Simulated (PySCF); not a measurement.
C₆H₇F₂O (SMILES [CH2]C(=C)O/C=C(/F)CF) (doublet)

```tsv
atom	x (Å)	y (Å)	z (Å)
C	2.3178	0.8357	-1.1902
C	1.5788	0.0236	-0.3553
C	2.0966	-1.0594	0.3172
O	0.2368	0.3502	-0.2781
C	-0.4526	0.0299	0.8359
C	-1.7841	0.0189	0.8506
F	-2.4037	-0.2256	2.0327
C	-2.6969	0.2560	-0.3083
F	-2.9300	-0.9110	-1.0075
H	1.8539	1.6616	-1.6939
H	3.3545	0.6329	-1.3705
H	3.1425	-1.2822	0.2375
H	1.4842	-1.7233	0.8978
H	0.1059	-0.1673	1.7437
H	-3.6715	0.6139	0.0362
H	-2.2398	0.9550	-1.0146
```

Geometry: GFN2-xTB.

Computed with UKS B3LYP, pcH-1 on C F H O, non-relativistic, mean-field spin-orbit, GIAO in PySCF.

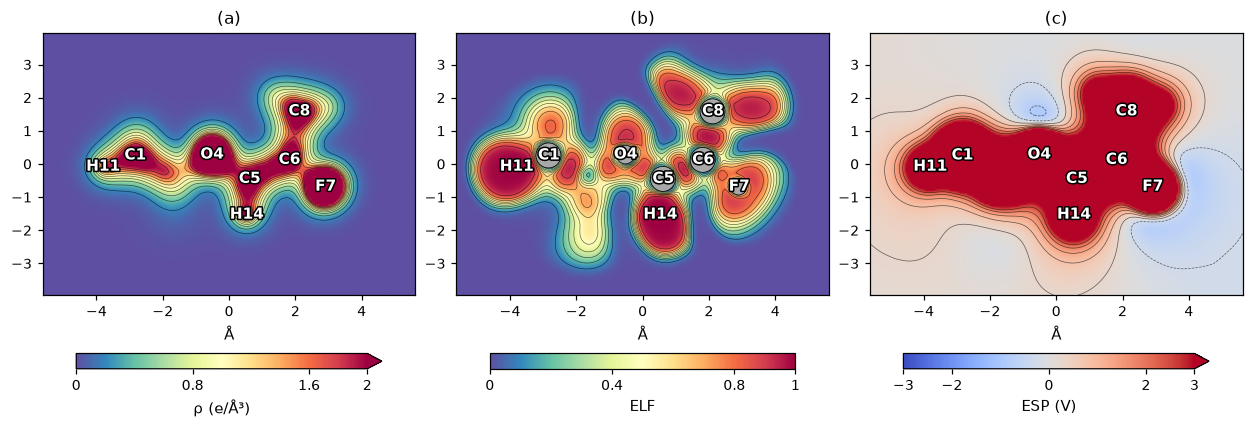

Figure 1. (a) electron density; (b) electron localisation function; (c) molecular electrostatic potential on the plane of atoms O4, C5 and H14. Grey discs cover the atomic cores in the ELF map.

**Read the bonding off the picture.**

- The section cuts through C, O, F and H sites.
- C–C (1.33 Å): ρ is about 2.4 e/Å³ halfway; the ELF peaks at about 0.95 between the atoms: a short, multiple covalent bond.
- C–O (1.35 Å): the density is about 2.4 e/Å³ at the midpoint; the ELF peaks at about 0.90 between the atoms: a shared but strongly polarised pair.
- C–F (1.36 Å): ρ is about 2.1 e/Å³ halfway, with its minimum of 1.7 e/Å³ about 0.5 Å from C; the ELF peaks at about 0.85 between the atoms (a shared but strongly polarised pair).
- C–H (1.07 Å): the density is about 2.1 e/Å³ at the midpoint; the ELF climbs to about 1 towards the hydrogen, as it does in any bond to H; a covalent bond by its length.
- C–C (1.49 Å): the density is about 1.8 e/Å³ at the midpoint; the ELF peaks at about 0.95 between the atoms, as expected for a shared electron pair.
- The ELF also peaks beside F7 and O4, away from the bonds: non-bonding electrons, paired or unpaired.
- In this plane, outside the dense part of the molecule, the potential is most negative (−0.9 V) near O4.

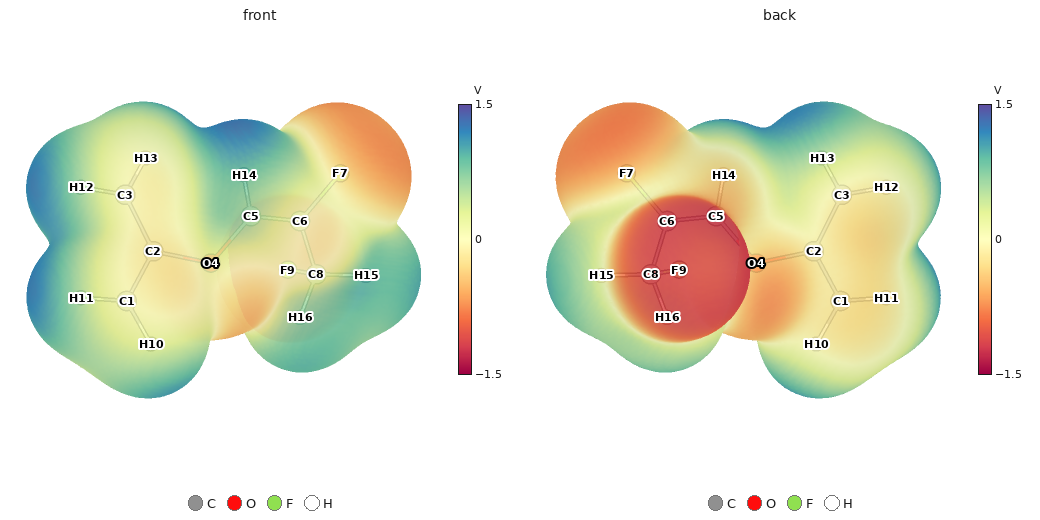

Figure 2. The molecular electrostatic potential painted on the density surface at 0.002 e/bohr³, seen from the front and from behind; the colour scale runs from red (negative) to blue (positive).

**Which sites attract a positive test charge, and which a negative one?**

A positive charge is drawn to the negative regions and a negative charge to the positive ones. The most negative region (about −1.2 V) lies over F9, the most positive (about +1.3 V) over H11, H12 and H14.

The PySCF run behind this (16 atoms in its input) took 69 s of wall time on one thread of Arm Neoverse V2, with a peak memory of 0.97 GiB. The host was shared with other jobs, which can slow a run.
